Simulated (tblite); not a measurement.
# BH3Cl− (SMILES [H][B-]([H])([H])Cl): GFN1-xTB

Aim: a geometry optimisation of BH3Cl−. 

Program for the calculation: tblite 0.8.0.

9 further runs of the same task are left out: 9 set aside as unsound or not needed.

## Step 1: The molecule

The species is BH3Cl− (5 atoms), meant as a singlet with charge -1. As SMILES, `[H][B-]([H])([H])Cl`. The coordinates come from a GFN2-xTB relaxation. The run starts from this shape.

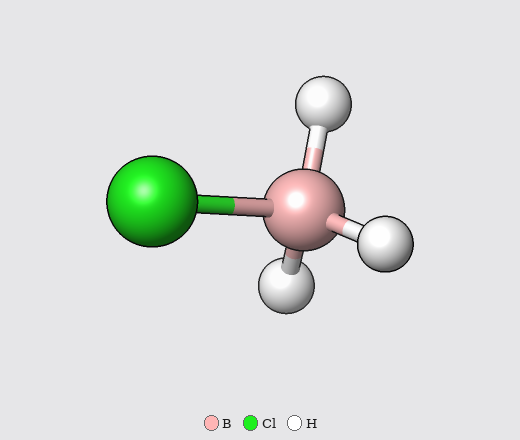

Viewed from a chosen angle; boron pink, chlorine green, hydrogen white.

## Step 2: A geometry optimisation at GFN1-xTB

The input, input.xyz:

```xyz
5
[BClH3]-
B     -0.001280     0.001630    -0.167010
Cl     0.013600    -0.021140     1.707330
H      1.152300     0.011380    -0.522240
H     -0.586640     1.005700    -0.497000
H     -0.577980    -0.997580    -0.521080
```

The input, run.py:

```python
# GFN1-xTB geometry optimisation
import json
import numpy as np
from tblite.interface import Calculator
from tblite.interface import symbols_to_numbers
from scipy.optimize import minimize

symbols = list(map(str, np.loadtxt("input.xyz", skiprows=2, usecols=0, dtype=str, ndmin=1)))
numbers = np.array(symbols_to_numbers(symbols))
positions = np.loadtxt("input.xyz", skiprows=2, usecols=(1, 2, 3), ndmin=2) / 0.5291772

calculator = Calculator("GFN1-xTB", numbers, positions, charge=-1, uhf=0)
calculator.set("verbosity", 0)
calculator.set("accuracy", 0.01)
last, frames, energies, grads = [None], [], [], []

def fun(x):
    calculator.update(x.reshape(-1, 3))
    last[0] = calculator.singlepoint(last[0])
    return float(last[0].get('energy')), last[0].get('gradient').ravel()

def show(x):
    e, g = fun(x)
    frames.append(x.reshape(-1, 3).tolist())
    energies.append(e)
    grads.append(g.reshape(-1, 3).tolist())
    print(f"{len(energies) - 1:4d} {e:16.9f} {np.abs(g).max():12.3e} {np.linalg.norm(g):12.3e}")

print("step      energy/Eh       max grad     grad norm")
show(positions.ravel())
opt = minimize(fun, positions.ravel(), jac=True, method="BFGS", callback=show, options={"gtol": 3e-05, "maxiter": 500})
print("converged:", opt.success, "-", opt.message)
fun(opt.x)
res = last[0]
final = opt.x.reshape(-1, 3)
print("final geometry (angstrom)")
for s, p in zip(symbols, final * 0.529177210903):
    print(f"{s:<2} {p[0]:12.6f} {p[1]:12.6f} {p[2]:12.6f}")
print(f"Energy: {res.get('energy') * 2625.4996:.8f} kJ/mol")
eps = np.atleast_2d(res.get("orbital-energies")) * 27.211386
occ = np.atleast_2d(res.get("orbital-occupations"))
filled = occ.sum(axis=0) if eps.shape[0] == 1 else occ[0]
homo = np.nonzero(filled > 0.5)[0].max()
print(f"HOMO {eps[0, homo]:.4f} eV")
if homo + 1 < eps.shape[1]:
    print(f"LUMO {eps[0, homo + 1]:.4f} eV, gap {eps[0, homo + 1] - eps[0, homo]:.4f} eV")
mu = res.get("dipole") * 2.541746
print(f"|mu|: {np.linalg.norm(mu):.4f} D, components " + " ".join(f"{c:.4f}" for c in mu))
q = res.get("charges")
print("Charges:", " ".join(f"{s}{i + 1}={c:+.4f}" for i, (s, c) in enumerate(zip(symbols, q))))
out = {k: np.asarray(res.get(k)).tolist() for k in ("energy", "gradient", "charges", "dipole", "orbital-energies", "orbital-occupations")}
out.update(symbols=symbols, positions=(positions * 0.529177210903).tolist(), final=final.tolist(), frames=frames, step_energies=energies, grads=grads, success=bool(opt.success))
json.dump(out, open("results.json", "w"))
```

The run is started by

```console
$ python run.py
```

The program printed:

```text
step      energy/Eh       max grad     grad norm
   0     -7.497378011    3.484e-02    4.292e-02
   1     -7.498972515    2.629e-02    3.173e-02
   2     -7.501106182    1.046e-02    1.202e-02
   3     -7.501538738    3.432e-03    4.634e-03
   4     -7.501589870    2.166e-03    3.066e-03
   5     -7.501602270    2.033e-03    2.488e-03
   6     -7.501615885    1.261e-03    1.672e-03
   7     -7.501623151    5.970e-04    1.160e-03
   8     -7.501625800    4.730e-04    8.575e-04
   9     -7.501626757    2.934e-04    5.763e-04
  10     -7.501627312    1.432e-04    2.624e-04
  11     -7.501627486    5.966e-05    7.795e-05
  12     -7.501627507    1.118e-05    2.148e-05
converged: True - Optimization terminated successfully.
final geometry (angstrom)
B     -0.001718     0.002681    -0.216856
Cl     0.014297    -0.022301     1.813573
H      1.159690     0.011575    -0.541299
H     -0.590382     1.011916    -0.515343
H     -0.581887    -1.003881    -0.540075
Energy: -19695.52001795 kJ/mol
HOMO -5.9455 eV
LUMO 1.6677 eV, gap 7.6131 eV
|mu|: 4.0917 D, components -0.0323 0.0504 -4.0913
Charges: B1=+0.1071 Cl2=-0.6164 H3=-0.1636 H4=-0.1636 H5=-0.1636
```

Run time: 0.38 s. Hardware: 1 thread of Intel Xeon 6975P-C (Granite Rapids), shared host; peak memory 0.083 GiB.

The path in brief:

| step | energy from the first frame kept (eV) | largest force (eV/Å) |
| --- | --- | --- |
| 0 | 0.0000 | 1.7917 |
| 1 | -0.0434 | 1.3520 |
| 2 | -0.1014 | 0.5378 |
| 3 | -0.1132 | 0.1765 |
| 4 | -0.1146 | 0.1116 |
| 5 | -0.1149 | 0.1046 |
| 6 | -0.1153 | 0.0649 |
| 7 | -0.1155 | 0.0345 |
| 8 | -0.1156 | 0.0268 |
| 9 | -0.1156 | 0.0158 |
| 10 | -0.1156 | 0.0074 |
| 11 | -0.1156 | 0.0031 |
| 12 | -0.1156 | 0.0006 |

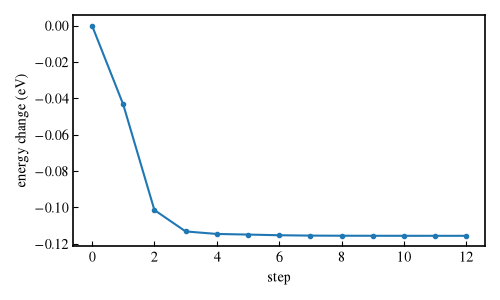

Energy along the run.

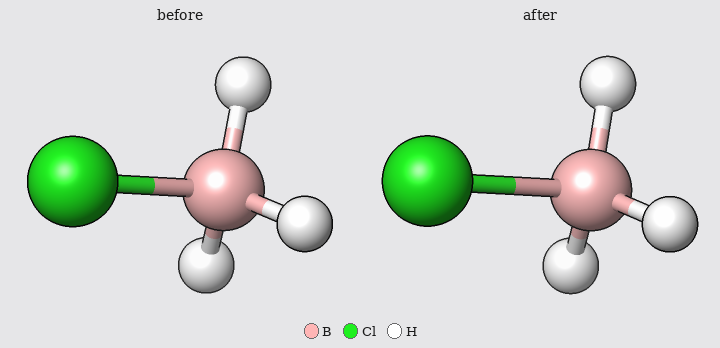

Before and after, at one scale.

After the run. Bond lengths: B1–Cl2 2.031 Å, B1–H3 1.206 Å, B1–H4 1.206 Å, B1–H5 1.206 Å. Angles: Cl2–B1–H3 105.2°, Cl2–B1–H4 105.2°, Cl2–B1–H5 105.2°, H3–B1–H4 113.4°, H3–B1–H5 113.4°, H4–B1–H5 113.4°.

## Step 3: Results

At GFN1-xTB:

| quantity | value |
| --- | --- |
| total energy at the end | -7.50163 Eh |
| HOMO energy | -5.95 eV |
| LUMO energy | 1.67 eV |
| HOMO–LUMO gap | 7.61 eV |

What this shows: At the final geometry: Bond lengths: B1–Cl2 2.031 Å, B1–H3 1.206 Å, B1–H4 1.206 Å, B1–H5 1.206 Å. Angles: Cl2–B1–H3 105.2°, Cl2–B1–H4 105.2°, Cl2–B1–H5 105.2°, H3–B1–H4 113.4°, H3–B1–H5 113.4°, H4–B1–H5 113.4°. The optimisation took 12 steps and changed the energy by -0.116 eV.
